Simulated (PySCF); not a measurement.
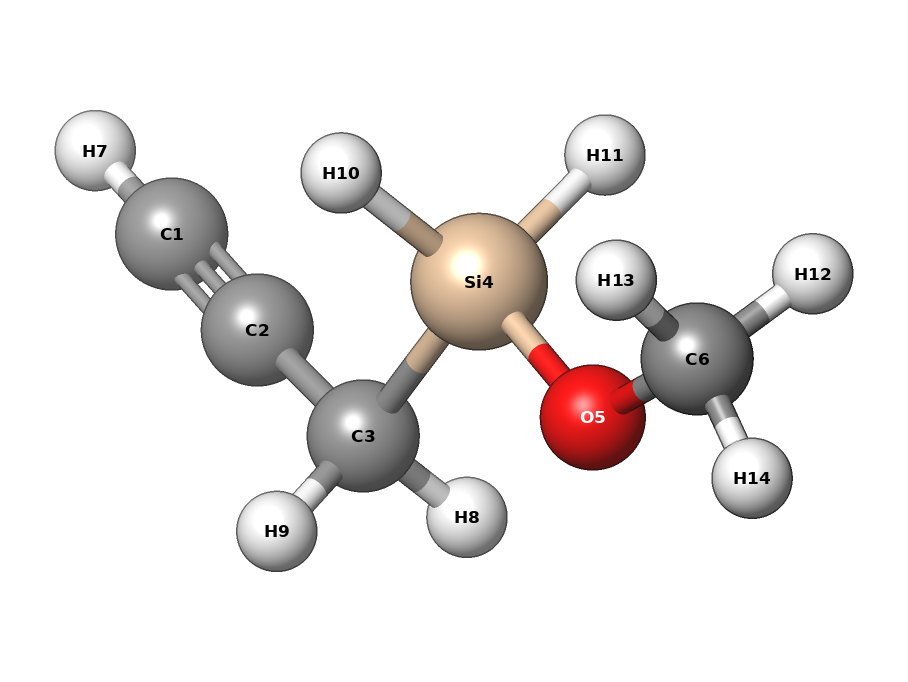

Computed geometry: PBE0-D3(BJ)/def2-SVP optimisation. No frequency run is at hand to confirm it as a minimum. Level of theory: delta-SCF UKS SCAN, pcX-2 on the ionised atom, pcseg-1 elsewhere, spin-free X2C (PySCF 2.14.0).

Give the core-electron binding energies (to vacuum; p and d levels without spin–orbit splitting) of C1 1s, C2 1s, C3 1s, Si4 1s, Si4 2p, O5 1s, C6 1s.

| atom | level | binding energy (eV) |
| --- | --- | --- |
| C1 | 1s | 290.0 |
| C2 | 1s | 290.7 |
| C3 | 1s | 291.1 |
| Si4 | 1s | 1847.1 |
| Si4 | 2p | 107.4 |
| O5 | 1s | 538.1 |
| C6 | 1s | 292.5 |

Timing: the PySCF run behind this (14 atoms in its input) needed 50 s of wall time on one thread of Arm Neoverse V2, with a peak memory of 0.66 GiB. The host was shared with other jobs, which can slow a run.
